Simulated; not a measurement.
Structure data:

Space group P1 (No. 1). a = 5.945 Å, b = 5.955 Å, c = 8.367 Å, α = 69.48°, β = 69.55°, γ = 72.93°
| atom | site | symmetry | x | y | z |
| --- | --- | --- | --- | --- | --- |
| Na | 1a | 1 | 0.5215 | 0.5062 | 0.7664 |
| Ni | 1a | 1 | 0.4872 | 0.4826 | 0.2779 |
| K | 1a | 1 | 0.0000 | 0.0000 | 0.0000 |
| F | 1a | 1 | 0.0238 | 0.9965 | 0.2726 |
| F | 1a | 1 | 0.8653 | 0.1716 | 0.7753 |
| F | 1a | 1 | 0.1950 | 0.8160 | 0.7775 |
| F | 1a | 1 | 0.7770 | 0.7202 | 0.1260 |
| F | 1a | 1 | 0.2547 | 0.2464 | 0.4364 |
| F | 1a | 1 | 0.7468 | 0.7760 | 0.6828 |
| F | 1a | 1 | 0.2498 | 0.2167 | 0.8715 |
| F | 1a | 1 | 0.7369 | 0.2876 | 0.4598 |
| F | 1a | 1 | 0.6962 | 0.2747 | 0.0739 |
| F | 1a | 1 | 0.3066 | 0.6786 | 0.0930 |
| F | 1a | 1 | 0.3243 | 0.7209 | 0.4482 |

Summarise the structure in words.

Answer. The structure is one of KNaNiF₁₁. Space group: P1, with no symmetry beyond the lattice. The cell has 14 atoms, namely 1 K, 1 Na, 1 Ni, 11 F.

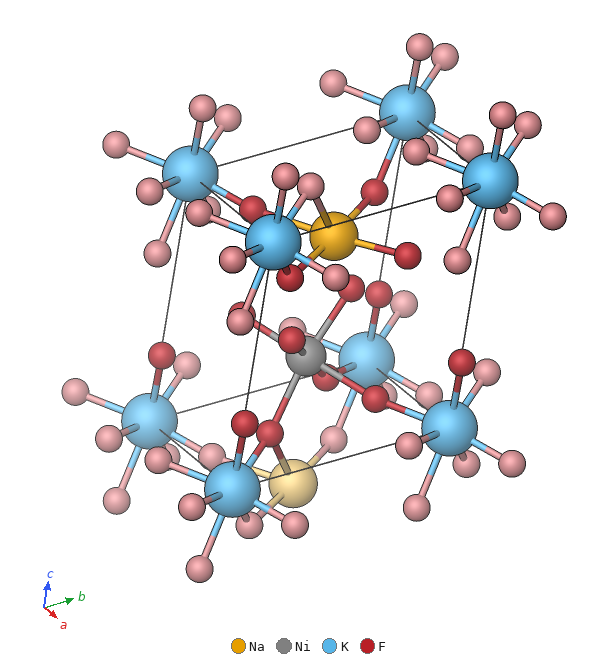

Ball-and-stick model, viewed slightly off an axis. The box is the simulation cell; atoms on or close to its faces, edges and corners are drawn wherever they repeat. Periodic images bonded to atoms of the box are shown as well, in fainter colours.

The structure is a known structure type with a point defect put in, with the atoms shaken; no relaxation was done. An electronic-structure calculation with the program was run on it.

At this level of theory the cell isn't at rest (stretched, at -4 GPa and force components up to 3.5 eV/Å), so its distances can differ from those at equilibrium, the more so the softer the solid.

The run behind this (14 atoms in its input) took 3.5 min of wall time on 2 threads (processor not recorded). The program was a development build.
